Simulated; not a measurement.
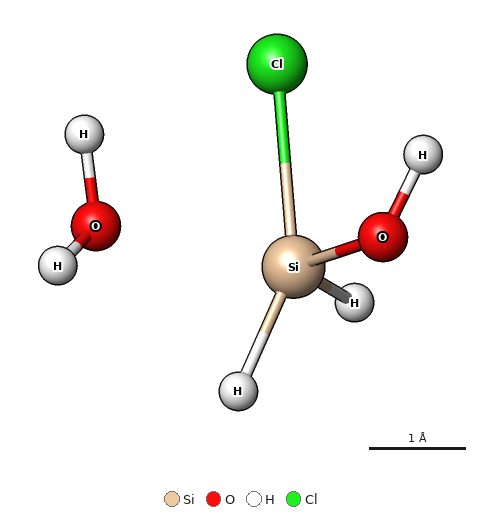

*The structure as given in the input (ball-and-stick view, seen on its broad side).*

Bond lengths as drawn: Cl–Si 2.23 Å, H–O 0.96 to 0.97 Å, H–Si 1.49 to 1.50 Å and O–Si 1.66 Å.

## Run report: SiH₅ClO₂, molecular dynamics (part 1 of 4)

- system: SiH₅ClO₂
- method: UKS PBE0/def2-SVP

It belongs to a series of runs on one base structure; here: dynamics from the highest image of the converged band.

Input
```yaml
crystal:
  periodic: [false, false, false]
  atoms:
    - { symbol: Si, position_ang: [-0.645808, -0.062169, -0.32636] }
    - { symbol: O, position_ang: [0.634474, -0.645012, 1.282235] }
    - { symbol: H, position_ang: [-0.645063, -1.561215, -0.393118] }
    - { symbol: H, position_ang: [-2.104333, 0.236993, -0.207855] }
    - { symbol: O, position_ang: [0.154629, 0.237632, -1.753764] }
    - { symbol: H, position_ang: [1.14779, 0.127402, 1.572142] }
    - { symbol: Cl, position_ang: [-0.105195, 1.876103, 0.623708] }
    - { symbol: H, position_ang: [1.224673, -1.385393, 1.085306] }
    - { symbol: H, position_ang: [0.338734, 1.175661, -1.882194] }
magnetization:
  spin_polarized: true
basis:
  gaussian: { orbitals: def2-SVP }
hamiltonian:
  xc: pbe0
md:
  timestep: 0.5
  n_steps: 200
  ensemble: nve
  temperature: 300.0
  initial_velocities: maxwell_boltzmann
  seed: 6799
```

Launched with:
```bash
dft run input.yaml --threads 2 --pin off --max-ram 3072MiB --backend cpu --events-out ev --progress --plain --runs-dir out
```

What the program printed
```
Engine: dft, x86_64-unknown-linux-gnu
Functional definition: PBE0
  parameter a = 0.25
  parameter kappa = 0.804
  parameter beta = 0.06672455060314922
  exchange = (1 - a)*pbe_x(kappa = kappa, mu = beta*pi^2/3) + a*exact_x
  correlation = pbe_c(beta = beta)
903 factors; integrals over basis functions are off by at most 4.7e-4 eV
mean field evaluation 1: about -24550.3056 eV, gradient 4.1e1 eV
mean field evaluation 2: about -24542.5729 eV, gradient 6.1e1 eV
mean field evaluation 4: about -24555.9802 eV, gradient 2.3e0 eV
mean field evaluation 8: about -24555.9975 eV, gradient 2.9e-2 eV
mean field -24555.99753072 eV, -902.4162646010 hartree, gradient 3.2e-5 eV, S^2 0.000000; 0 other end points of the search recorded, 0 dependent functions left out
the calculation of the forces begins
reference -24555.99755407 eV, -902.4162654593 hartree; 26, 26 occupied and 63, 63 virtual orbitals, 903 factors
md step     0: t =     0.00 fs  T =   300.0 K  F+E_penalty+E_count = -24555.99753072 eV  E_kin = 0.271446 eV  conserved = -24555.72608472 eV  (25 SCF iters)
these checks for a lower state are left out or cut short: starts, cluster_reference, orbital_swaps, neighbouring_geometries, increment
903 factors; integrals over basis functions are off by at most 4.7e-4 eV
mean field evaluation 16: about -24555.9945 eV, gradient 2.4e-3 eV
mean field -24555.99348476 eV, -902.4161159147 hartree, gradient 3.4e-5 eV, S^2 0.000000; 0 other end points of the search recorded, 0 dependent functions left out
the calculation of the forces begins
reference -24555.99350809 eV, -902.4161167720 hartree; 26, 26 occupied and 63, 63 virtual orbitals, 903 factors
md step     1: t =     0.50 fs  T =   295.6 K  F+E_penalty+E_count = -24555.99348476 eV  E_kin = 0.267474 eV  conserved = -24555.72601111 eV  (25 SCF iters)
[... from here on the SCF iterations and repeated set-up lines of each step are left out, up to the last step ...]
md step     2: t =     1.00 fs  T =   283.8 K  F+E_penalty+E_count = -24555.98261050 eV  E_kin = 0.256802 eV  conserved = -24555.72580872 eV  (25 SCF iters)
md step     3: t =     1.50 fs  T =   268.0 K  F+E_penalty+E_count = -24555.96805129 eV  E_kin = 0.242490 eV  conserved = -24555.72556110 eV  (25 SCF iters)
md step     4: t =     2.00 fs  T =   252.3 K  F+E_penalty+E_count = -24555.95363918 eV  E_kin = 0.228263 eV  conserved = -24555.72537604 eV  (25 SCF iters)
md step     5: t =     2.50 fs  T =   239.8 K  F+E_penalty+E_count = -24555.94225940 eV  E_kin = 0.216937 eV  conserved = -24555.72532266 eV  (25 SCF iters)
md step     6: t =     3.00 fs  T =   231.4 K  F+E_penalty+E_count = -24555.93480306 eV  E_kin = 0.209411 eV  conserved = -24555.72539247 eV  (25 SCF iters)
md step     7: t =     3.50 fs  T =   226.3 K  F+E_penalty+E_count = -24555.93028133 eV  E_kin = 0.204765 eV  conserved = -24555.72551592 eV  (25 SCF iters)
md step     8: t =     4.00 fs  T =   222.4 K  F+E_penalty+E_count = -24555.92686882 eV  E_kin = 0.201255 eV  conserved = -24555.72561359 eV  (25 SCF iters)
md step     9: t =     4.50 fs  T =   218.2 K  F+E_penalty+E_count = -24555.92310057 eV  E_kin = 0.197457 eV  conserved = -24555.72564392 eV  (25 SCF iters)
md step    10: t =     5.00 fs  T =   213.2 K  F+E_penalty+E_count = -24555.91852680 eV  E_kin = 0.192915 eV  conserved = -24555.72561206 eV  (25 SCF iters)
md step    11: t =     5.50 fs  T =   207.9 K  F+E_penalty+E_count = -24555.91364579 eV  E_kin = 0.188091 eV  conserved = -24555.72555512 eV  (25 SCF iters)
md step    12: t =     6.00 fs  T =   203.2 K  F+E_penalty+E_count = -24555.90934342 eV  E_kin = 0.183828 eV  conserved = -24555.72551497 eV  (25 SCF iters)
md step    13: t =     6.50 fs  T =   199.7 K  F+E_penalty+E_count = -24555.90622250 eV  E_kin = 0.180700 eV  conserved = -24555.72552260 eV  (25 SCF iters)
md step    14: t =     7.00 fs  T =   197.3 K  F+E_penalty+E_count = -24555.90410973 eV  E_kin = 0.178523 eV  conserved = -24555.72558671 eV  (25 SCF iters)
md step    15: t =     7.50 fs  T =   194.8 K  F+E_penalty+E_count = -24555.90192089 eV  E_kin = 0.176230 eV  conserved = -24555.72569046 eV  (25 SCF iters)
md step    16: t =     8.00 fs  T =   190.3 K  F+E_penalty+E_count = -24555.89795048 eV  E_kin = 0.172158 eV  conserved = -24555.72579244 eV  (25 SCF iters)
md step    17: t =     8.50 fs  T =   182.0 K  F+E_penalty+E_count = -24555.89055125 eV  E_kin = 0.164715 eV  conserved = -24555.72583595 eV  (25 SCF iters)
md step    18: t =     9.00 fs  T =   169.4 K  F+E_penalty+E_count = -24555.87901889 eV  E_kin = 0.153244 eV  conserved = -24555.72577469 eV  (25 SCF iters)
md step    19: t =     9.50 fs  T =   153.3 K  F+E_penalty+E_count = -24555.86430037 eV  E_kin = 0.138698 eV  conserved = -24555.72560274 eV  (26 SCF iters)
md step    20: t =    10.00 fs  T =   136.7 K  F+E_penalty+E_count = -24555.84906194 eV  E_kin = 0.123689 eV  conserved = -24555.72537305 eV  (25 SCF iters)
md step    21: t =    10.50 fs  T =   123.4 K  F+E_penalty+E_count = -24555.83684399 eV  E_kin = 0.111660 eV  conserved = -24555.72518405 eV  (25 SCF iters)
md step    22: t =    11.00 fs  T =   116.5 K  F+E_penalty+E_count = -24555.83054804 eV  E_kin = 0.105422 eV  conserved = -24555.72512637 eV  (23 SCF iters)
md step    23: t =    11.50 fs  T =   117.0 K  F+E_penalty+E_count = -24555.83106232 eV  E_kin = 0.105838 eV  conserved = -24555.72522458 eV  (23 SCF iters)
md step    24: t =    12.00 fs  T =   123.2 K  F+E_penalty+E_count = -24555.83688892 eV  E_kin = 0.111468 eV  conserved = -24555.72542097 eV  (24 SCF iters)
md step    25: t =    12.50 fs  T =   132.0 K  F+E_penalty+E_count = -24555.84500771 eV  E_kin = 0.119392 eV  conserved = -24555.72561621 eV  (25 SCF iters)
md step    26: t =    13.00 fs  T =   140.0 K  F+E_penalty+E_count = -24555.85238137 eV  E_kin = 0.126650 eV  conserved = -24555.72573182 eV  (25 SCF iters)
md step    27: t =    13.50 fs  T =   145.3 K  F+E_penalty+E_count = -24555.85717668 eV  E_kin = 0.131431 eV  conserved = -24555.72574617 eV  (25 SCF iters)
md step    28: t =    14.00 fs  T =   147.5 K  F+E_penalty+E_count = -24555.85913346 eV  E_kin = 0.133444 eV  conserved = -24555.72568964 eV  (25 SCF iters)
md step    29: t =    14.50 fs  T =   147.5 K  F+E_penalty+E_count = -24555.85911928 eV  E_kin = 0.133502 eV  conserved = -24555.72561696 eV  (25 SCF iters)
md step    30: t =    15.00 fs  T =   146.7 K  F+E_penalty+E_count = -24555.85828933 eV  E_kin = 0.132713 eV  conserved = -24555.72557606 eV  (25 SCF iters)
md step    31: t =    15.50 fs  T =   145.6 K  F+E_penalty+E_count = -24555.85732121 eV  E_kin = 0.131729 eV  conserved = -24555.72559225 eV  (23 SCF iters)
md step    32: t =    16.00 fs  T =   144.1 K  F+E_penalty+E_count = -24555.85601616 eV  E_kin = 0.130357 eV  conserved = -24555.72565880 eV  (24 SCF iters)
md step    33: t =    16.50 fs  T =   141.1 K  F+E_penalty+E_count = -24555.85338742 eV  E_kin = 0.127645 eV  conserved = -24555.72574264 eV  (25 SCF iters)
md step    34: t =    17.00 fs  T =   135.3 K  F+E_penalty+E_count = -24555.84818115 eV  E_kin = 0.122387 eV  conserved = -24555.72579431 eV  (25 SCF iters)
md step    35: t =    17.50 fs  T =   125.9 K  F+E_penalty+E_count = -24555.83965652 eV  E_kin = 0.113890 eV  conserved = -24555.72576645 eV  (25 SCF iters)
md step    36: t =    18.00 fs  T =   113.5 K  F+E_penalty+E_count = -24555.82831803 eV  E_kin = 0.102679 eV  conserved = -24555.72563927 eV  (25 SCF iters)
md step    37: t =    18.50 fs  T =   100.3 K  F+E_penalty+E_count = -24555.81620150 eV  E_kin = 0.090759 eV  conserved = -24555.72544268 eV  (25 SCF iters)
md step    38: t =    19.00 fs  T =    89.7 K  F+E_penalty+E_count = -24555.80638685 eV  E_kin = 0.081130 eV  conserved = -24555.72525716 eV  (24 SCF iters)
md step    39: t =    19.50 fs  T =    84.6 K  F+E_penalty+E_count = -24555.80175211 eV  E_kin = 0.076575 eV  conserved = -24555.72517725 eV  (24 SCF iters)
md step    40: t =    20.00 fs  T =    86.5 K  F+E_penalty+E_count = -24555.80351641 eV  E_kin = 0.078259 eV  conserved = -24555.72525770 eV  (24 SCF iters)
md step    41: t =    20.50 fs  T =    93.9 K  F+E_penalty+E_count = -24555.81041887 eV  E_kin = 0.084947 eV  conserved = -24555.72547157 eV  (26 SCF iters)
md step    42: t =    21.00 fs  T =   103.2 K  F+E_penalty+E_count = -24555.81912779 eV  E_kin = 0.093405 eV  conserved = -24555.72572270 eV  (25 SCF iters)
md step    43: t =    21.50 fs  T =   110.3 K  F+E_penalty+E_count = -24555.82569837 eV  E_kin = 0.099796 eV  conserved = -24555.72590194 eV  (25 SCF iters)
md step    44: t =    22.00 fs  T =   112.0 K  F+E_penalty+E_count = -24555.82724649 eV  E_kin = 0.101301 eV  conserved = -24555.72594590 eV  (26 SCF iters)
md step    45: t =    22.50 fs  T =   107.3 K  F+E_penalty+E_count = -24555.82296485 eV  E_kin = 0.097108 eV  conserved = -24555.72585636 eV  (25 SCF iters)
md step    46: t =    23.00 fs  T =    97.7 K  F+E_penalty+E_count = -24555.81413224 eV  E_kin = 0.088446 eV  conserved = -24555.72568671 eV  (25 SCF iters)
md step    47: t =    23.50 fs  T =    86.0 K  F+E_penalty+E_count = -24555.80331965 eV  E_kin = 0.077813 eV  conserved = -24555.72550682 eV  (23 SCF iters)
md step    48: t =    24.00 fs  T =    75.1 K  F+E_penalty+E_count = -24555.79329266 eV  E_kin = 0.067916 eV  conserved = -24555.72537708 eV  (24 SCF iters)
md step    49: t =    24.50 fs  T =    67.1 K  F+E_penalty+E_count = -24555.78605726 eV  E_kin = 0.060727 eV  conserved = -24555.72533046 eV  (24 SCF iters)
md step    50: t =    25.00 fs  T =    63.0 K  F+E_penalty+E_count = -24555.78233514 eV  E_kin = 0.056969 eV  conserved = -24555.72536643 eV  (25 SCF iters)
md step    51: t =    25.50 fs  T =    62.0 K  F+E_penalty+E_count = -24555.78157050 eV  E_kin = 0.056117 eV  conserved = -24555.72545339 eV  (24 SCF iters)
md step    52: t =    26.00 fs  T =    62.9 K  F+E_penalty+E_count = -24555.78242720 eV  E_kin = 0.056887 eV  conserved = -24555.72554000 eV  (24 SCF iters)
md step    53: t =    26.50 fs  T =    64.1 K  F+E_penalty+E_count = -24555.78359442 eV  E_kin = 0.058020 eV  conserved = -24555.72557430 eV  (24 SCF iters)
md step    54: t =    27.00 fs  T =    65.3 K  F+E_penalty+E_count = -24555.78458499 eV  E_kin = 0.059055 eV  conserved = -24555.72552975 eV  (24 SCF iters)
md step    55: t =    27.50 fs  T =    67.1 K  F+E_penalty+E_count = -24555.78612524 eV  E_kin = 0.060700 eV  conserved = -24555.72542561 eV  (24 SCF iters)
md step    56: t =    28.00 fs  T =    71.3 K  F+E_penalty+E_count = -24555.78983406 eV  E_kin = 0.064508 eV  conserved = -24555.72532619 eV  (25 SCF iters)
md step    57: t =    28.50 fs  T =    79.5 K  F+E_penalty+E_count = -24555.79722847 eV  E_kin = 0.071920 eV  conserved = -24555.72530845 eV  (23 SCF iters)
md step    58: t =    29.00 fs  T =    91.9 K  F+E_penalty+E_count = -24555.80855624 eV  E_kin = 0.083143 eV  conserved = -24555.72541343 eV  (24 SCF iters)
md step    59: t =    29.50 fs  T =   106.7 K  F+E_penalty+E_count = -24555.82218895 eV  E_kin = 0.096575 eV  conserved = -24555.72561348 eV  (23 SCF iters)
md step    60: t =    30.00 fs  T =   120.7 K  F+E_penalty+E_count = -24555.83504728 eV  E_kin = 0.109222 eV  conserved = -24555.72582522 eV  (25 SCF iters)
md step    61: t =    30.50 fs  T =   130.3 K  F+E_penalty+E_count = -24555.84387184 eV  E_kin = 0.117915 eV  conserved = -24555.72595666 eV  (26 SCF iters)
md step    62: t =    31.00 fs  T =   133.4 K  F+E_penalty+E_count = -24555.84662926 eV  E_kin = 0.120672 eV  conserved = -24555.72595759 eV  (26 SCF iters)
md step    63: t =    31.50 fs  T =   129.8 K  F+E_penalty+E_count = -24555.84331564 eV  E_kin = 0.117482 eV  conserved = -24555.72583387 eV  (27 SCF iters)
md step    64: t =    32.00 fs  T =   121.8 K  F+E_penalty+E_count = -24555.83587377 eV  E_kin = 0.110236 eV  conserved = -24555.72563739 eV  (25 SCF iters)
md step    65: t =    32.50 fs  T =   112.7 K  F+E_penalty+E_count = -24555.82739172 eV  E_kin = 0.101953 eV  conserved = -24555.72543873 eV  (24 SCF iters)
md step    66: t =    33.00 fs  T =   105.8 K  F+E_penalty+E_count = -24555.82099750 eV  E_kin = 0.095696 eV  conserved = -24555.72530123 eV  (23 SCF iters)
md step    67: t =    33.50 fs  T =   103.4 K  F+E_penalty+E_count = -24555.81885611 eV  E_kin = 0.093592 eV  conserved = -24555.72526375 eV  (23 SCF iters)
md step    68: t =    34.00 fs  T =   106.3 K  F+E_penalty+E_count = -24555.82155736 eV  E_kin = 0.096226 eV  conserved = -24555.72533086 eV  (24 SCF iters)
md step    69: t =    34.50 fs  T =   113.4 K  F+E_penalty+E_count = -24555.82805340 eV  E_kin = 0.102581 eV  conserved = -24555.72547196 eV  (24 SCF iters)
md step    70: t =    35.00 fs  T =   122.2 K  F+E_penalty+E_count = -24555.83615650 eV  E_kin = 0.110528 eV  conserved = -24555.72562809 eV  (25 SCF iters)
md step    71: t =    35.50 fs  T =   130.1 K  F+E_penalty+E_count = -24555.84344644 eV  E_kin = 0.117709 eV  conserved = -24555.72573705 eV  (25 SCF iters)
md step    72: t =    36.00 fs  T =   135.4 K  F+E_penalty+E_count = -24555.84823642 eV  E_kin = 0.122478 eV  conserved = -24555.72575884 eV  (25 SCF iters)
md step    73: t =    36.50 fs  T =   137.6 K  F+E_penalty+E_count = -24555.85017499 eV  E_kin = 0.124478 eV  conserved = -24555.72569737 eV  (25 SCF iters)
md step    74: t =    37.00 fs  T =   137.7 K  F+E_penalty+E_count = -24555.85015942 eV  E_kin = 0.124555 eV  conserved = -24555.72560419 eV  (25 SCF iters)
md step    75: t =    37.50 fs  T =   137.1 K  F+E_penalty+E_count = -24555.84955754 eV  E_kin = 0.124011 eV  conserved = -24555.72554678 eV  (25 SCF iters)
md step    76: t =    38.00 fs  T =   136.6 K  F+E_penalty+E_count = -24555.84918566 eV  E_kin = 0.123618 eV  conserved = -24555.72556732 eV  (25 SCF iters)
md step    77: t =    38.50 fs  T =   136.0 K  F+E_penalty+E_count = -24555.84869142 eV  E_kin = 0.123042 eV  conserved = -24555.72564966 eV  (25 SCF iters)
md step    78: t =    39.00 fs  T =   133.8 K  F+E_penalty+E_count = -24555.84678988 eV  E_kin = 0.121057 eV  conserved = -24555.72573304 eV  (25 SCF iters)
md step    79: t =    39.50 fs  T =   128.7 K  F+E_penalty+E_count = -24555.84218940 eV  E_kin = 0.116438 eV  conserved = -24555.72575185 eV  (25 SCF iters)
md step    80: t =    40.00 fs  T =   120.4 K  F+E_penalty+E_count = -24555.83458689 eV  E_kin = 0.108908 eV  conserved = -24555.72567875 eV  (25 SCF iters)
md step    81: t =    40.50 fs  T =   110.0 K  F+E_penalty+E_count = -24555.82510368 eV  E_kin = 0.099569 eV  conserved = -24555.72553475 eV  (25 SCF iters)
md step    82: t =    41.00 fs  T =   100.1 K  F+E_penalty+E_count = -24555.81597394 eV  E_kin = 0.090601 eV  conserved = -24555.72537308 eV  (24 SCF iters)
md step    83: t =    41.50 fs  T =    93.4 K  F+E_penalty+E_count = -24555.80972601 eV  E_kin = 0.084475 eV  conserved = -24555.72525113 eV  (24 SCF iters)
md step    84: t =    42.00 fs  T =    91.8 K  F+E_penalty+E_count = -24555.80827793 eV  E_kin = 0.083069 eV  conserved = -24555.72520942 eV  (23 SCF iters)
md step    85: t =    42.50 fs  T =    96.2 K  F+E_penalty+E_count = -24555.81229050 eV  E_kin = 0.087030 eV  conserved = -24555.72526069 eV  (23 SCF iters)
md step    86: t =    43.00 fs  T =   105.6 K  F+E_penalty+E_count = -24555.82095739 eV  E_kin = 0.095568 eV  conserved = -24555.72538906 eV  (26 SCF iters)
md step    87: t =    43.50 fs  T =   117.9 K  F+E_penalty+E_count = -24555.83225775 eV  E_kin = 0.106703 eV  conserved = -24555.72555520 eV  (23 SCF iters)
md step    88: t =    44.00 fs  T =   130.3 K  F+E_penalty+E_count = -24555.84358652 eV  E_kin = 0.117880 eV  conserved = -24555.72570674 eV  (25 SCF iters)
md step    89: t =    44.50 fs  T =   140.1 K  F+E_penalty+E_count = -24555.85258636 eV  E_kin = 0.126792 eV  conserved = -24555.72579460 eV  (25 SCF iters)
md step    90: t =    45.00 fs  T =   146.0 K  F+E_penalty+E_count = -24555.85791968 eV  E_kin = 0.132129 eV  conserved = -24555.72579080 eV  (25 SCF iters)
md step    91: t =    45.50 fs  T =   148.1 K  F+E_penalty+E_count = -24555.85968176 eV  E_kin = 0.133975 eV  conserved = -24555.72570652 eV  (25 SCF iters)
md step    92: t =    46.00 fs  T =   147.7 K  F+E_penalty+E_count = -24555.85920633 eV  E_kin = 0.133614 eV  conserved = -24555.72559264 eV  (25 SCF iters)
md step    93: t =    46.50 fs  T =   146.7 K  F+E_penalty+E_count = -24555.85826540 eV  E_kin = 0.132747 eV  conserved = -24555.72551791 eV  (25 SCF iters)
md step    94: t =    47.00 fs  T =   146.4 K  F+E_penalty+E_count = -24555.85803340 eV  E_kin = 0.132510 eV  conserved = -24555.72552313 eV  (23 SCF iters)
md step    95: t =    47.50 fs  T =   146.9 K  F+E_penalty+E_count = -24555.85846812 eV  E_kin = 0.132876 eV  conserved = -24555.72559201 eV  (25 SCF iters)
md step    96: t =    48.00 fs  T =   146.9 K  F+E_penalty+E_count = -24555.85855335 eV  E_kin = 0.132891 eV  conserved = -24555.72566220 eV  (26 SCF iters)
md step    97: t =    48.50 fs  T =   145.4 K  F+E_penalty+E_count = -24555.85723381 eV  E_kin = 0.131562 eV  conserved = -24555.72567211 eV  (26 SCF iters)
md step    98: t =    49.00 fs  T =   142.3 K  F+E_penalty+E_count = -24555.85435025 eV  E_kin = 0.128746 eV  conserved = -24555.72560407 eV  (26 SCF iters)
md step    99: t =    49.50 fs  T =   138.6 K  F+E_penalty+E_count = -24555.85093561 eV  E_kin = 0.125447 eV  conserved = -24555.72548830 eV  (26 SCF iters)
md step   100: t =    50.00 fs  T =   136.4 K  F+E_penalty+E_count = -24555.84876199 eV  E_kin = 0.123380 eV  conserved = -24555.72538188 eV  (24 SCF iters)
md step   101: t =    50.50 fs  T =   137.2 K  F+E_penalty+E_count = -24555.84947661 eV  E_kin = 0.124141 eV  conserved = -24555.72533514 eV  (24 SCF iters)
md step   102: t =    51.00 fs  T =   141.9 K  F+E_penalty+E_count = -24555.85380956 eV  E_kin = 0.128437 eV  conserved = -24555.72537296 eV  (23 SCF iters)
md step   103: t =    51.50 fs  T =   150.0 K  F+E_penalty+E_count = -24555.86116748 eV  E_kin = 0.135678 eV  conserved = -24555.72548955 eV  (24 SCF iters)
md step   104: t =    52.00 fs  T =   159.2 K  F+E_penalty+E_count = -24555.86971211 eV  E_kin = 0.144060 eV  conserved = -24555.72565256 eV  (26 SCF iters)
md step   105: t =    52.50 fs  T =   166.9 K  F+E_penalty+E_count = -24555.87686806 eV  E_kin = 0.151056 eV  conserved = -24555.72581238 eV  (26 SCF iters)
md step   106: t =    53.00 fs  T =   170.4 K  F+E_penalty+E_count = -24555.88011880 eV  E_kin = 0.154206 eV  conserved = -24555.72591330 eV  (26 SCF iters)
```

The PBE0/def2-SVP dynamics run behind this (9 atoms in its input) took 3.1 min on 2 threads of AMD EPYC 9R45 (Zen 5), with a peak memory of 0.27 GiB. The host was shared, and the program was a development build.
